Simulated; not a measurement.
C$_{2}$BF (charge −1, doublet)

Input

```
basis:
  gaussian: {orbitals: def2-TZVPD}
crystal:
  periodic: [false, false, false]
  atoms:
    - {symbol: C, position_ang: [0.959399, -0.224989, -0.206047]}
    - {symbol: C, position_ang: [-0.361184, -0.183874, 0.114825]}
    - {symbol: B, position_ang: [0.449763, 1.020367, 0.417477]}
    - {symbol: F, position_ang: [0.604843, 2.280794, 0.894027]}
total_charge: -1
magnetization: {spin_polarized: true, initial_magnetization: 1}
hamiltonian: {xc: {name: PBE0}}
output: {forces: true, orbitals: {seedname: orbitals}}
```

Launched as:

```sh
dft run input.yaml --threads 1 --pin off --max-ram 2610MiB --events-out events.jsonl --progress --plain --runs-dir runs
```

Geometry: PBE0-D3(BJ)/def2-SVPD; the highest occupied orbital lies above zero, a sign that basis and functional describe the outermost electron poorly.

Level of theory: isolated molecule in a Gaussian basis; Kohn-Sham density functional theory, functional PBE0.

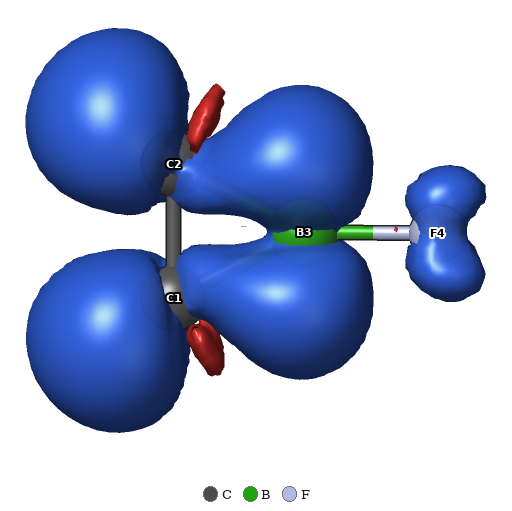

Figure 1. Isosurfaces of the spin density (α minus β) at +0.015 (blue) and −0.015 e/Å³ (red), seen across its widest extent.

Which atoms carry the spin?

The unpaired spin (1 electron) lies mostly on C1 (about 0.4), C2 (about 0.4) and B3 (about 0.2), in electrons by Hirshfeld's partition.

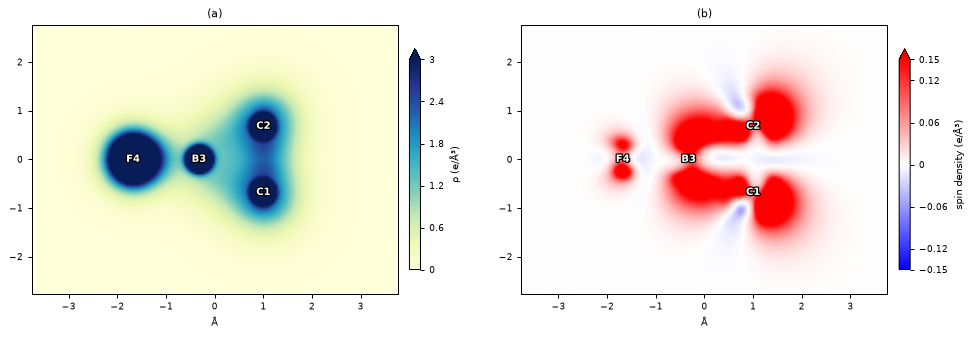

Figure 2. (a) electron density; (b) spin density on the molecular plane.

Interpret the plot.

Atoms in the plane: C, B and F.
B–F (1.36 Å): the density is about 2 e/Å³ at the midpoint.
C–C (1.36 Å): the density is about 2.2 e/Å³ at the midpoint.
C–B (1.48 Å): the density is about 1.5 e/Å³ at the midpoint.

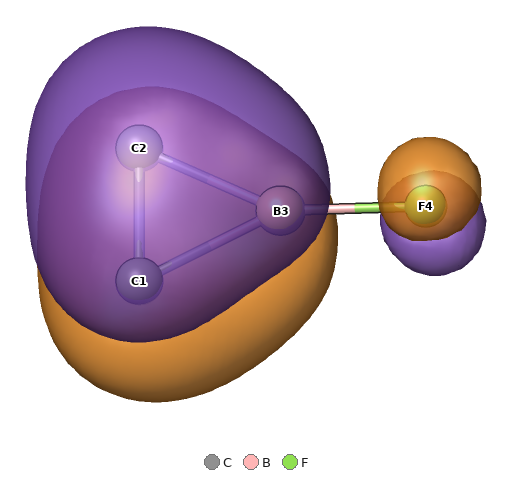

Figure 3. The HOMO−1 (β) at ±0.1 Å⁻³ᐟ² (orange and purple are the two phases), seen at a tilt.

Where does this orbital lie, and at what energy?

It lies mainly on C1 (about 35 %), C2 (about 35 %) and B3 (about 20 %); it changes sign across the molecular plane (π type); π-bonding across C1–C2, C1–B3 and C2–B3. Its energy is −2.87 eV.

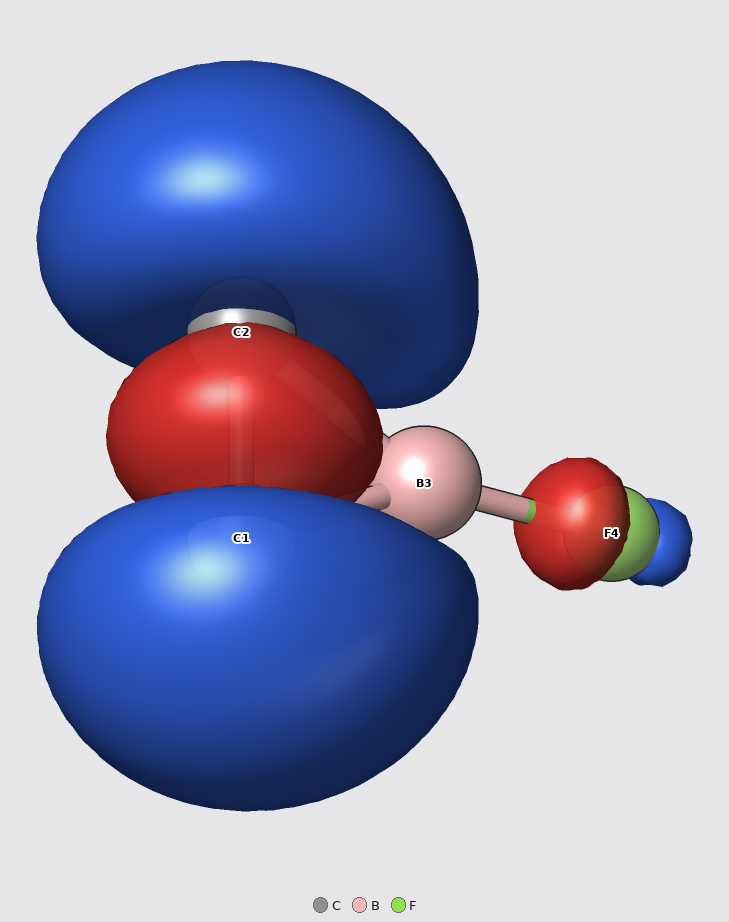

Figure 4. The HOMO−1 (α) at ±0.1 Å⁻³ᐟ² (blue and red are the two phases), seen at a tilt.

What is the character of this orbital?

It lies mainly on C1 (about 45 %), C2 (about 45 %) and B3 (about 10 %); it is symmetric in the molecular plane (an in-plane orbital: σ, lone-pair or in-plane π type). Its energy is −1.64 eV.

The run behind this (4 atoms in its input) took 13 s on one thread of AMD EPYC (Zen 3). The host was shared, and the program was a development build.
